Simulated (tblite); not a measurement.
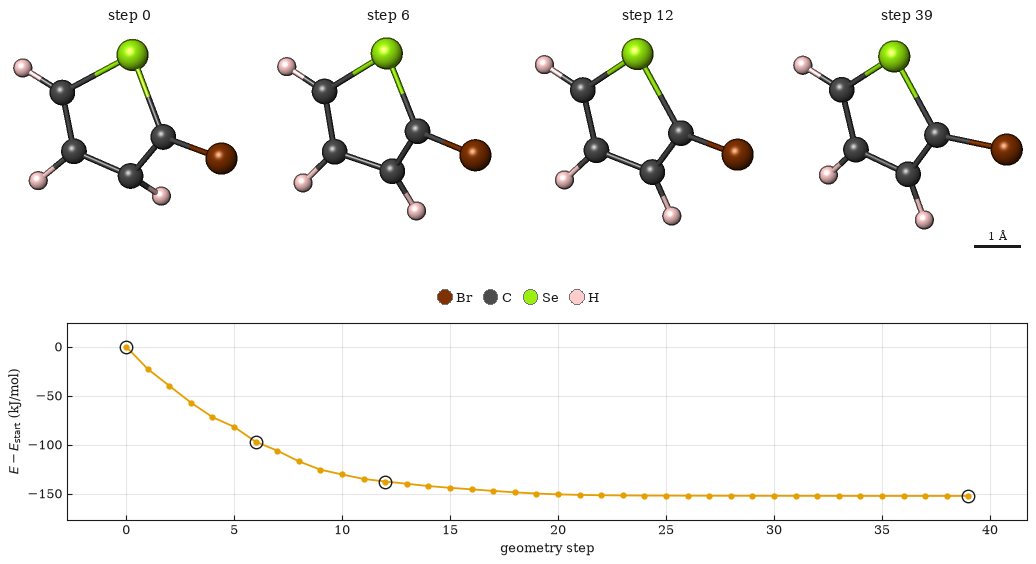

Frames of a relaxation of C₄H₃BrSe (charge +1, multiplicity 2), marked on the history of the run. Style: ball-and-stick. Shown at a tilt.

Method: tblite 0.8.0, GFN2-xTB geometry optimisation, gas phase. 

> Describe the path.

The atom that moves furthest after the best rigid fit is an H atom (0.83 Å). Largest moves by element: H 0.83 Å, Br 0.55 Å, Se 0.51 Å, C 0.16 Å. Near-neighbour distances that change, for instance: C–Se 1.957 → 1.808 Å, C–C 1.469 → 1.372 Å, Br–C 1.923 → 1.844 Å, C–C 1.319 → 1.394 Å. Bond angles that change, for instance: C–C–H 112.7° → 122.8°, C–C–H 115.5° → 123.3°, C–C–Se 103.3° → 111.0°. Over 39 geometry steps the energy falls by 152.5 kJ/mol. From step 0 to 6: an H atom moves most (0.40 Å), energy −97.1 kJ/mol. From step 6 to 12: an H atom moves most (0.21 Å), energy −40.6 kJ/mol. From step 12 to 39: the Br atom moves most (0.31 Å), energy −14.7 kJ/mol.

```
step  E − E(0), kJ/mol
   0              0.00
   1            -22.79
   2            -40.01
   3            -57.16
   4            -72.00
   5            -81.93
   6            -97.11
   7           -106.23
   8           -117.16
   9           -125.66
  10           -130.54
  12           -137.72
  13           -140.00
  15           -144.15
  16           -145.72
  18           -148.81
  19           -149.99
  21           -151.43
  22           -151.77
  24           -152.08
  25           -152.16
  27           -152.26
  28           -152.31
  30           -152.37
  31           -152.39
  33           -152.44
  34           -152.45
  36           -152.47
  37           -152.47
  39           -152.47
```

Time and hardware: the GFN2-xTB geometry optimisation behind this (9 atoms in its input) took 0.58 s on one thread of Intel Xeon at 2.7 GHz, with a peak memory of 0.18 GiB. The host was shared with other jobs.
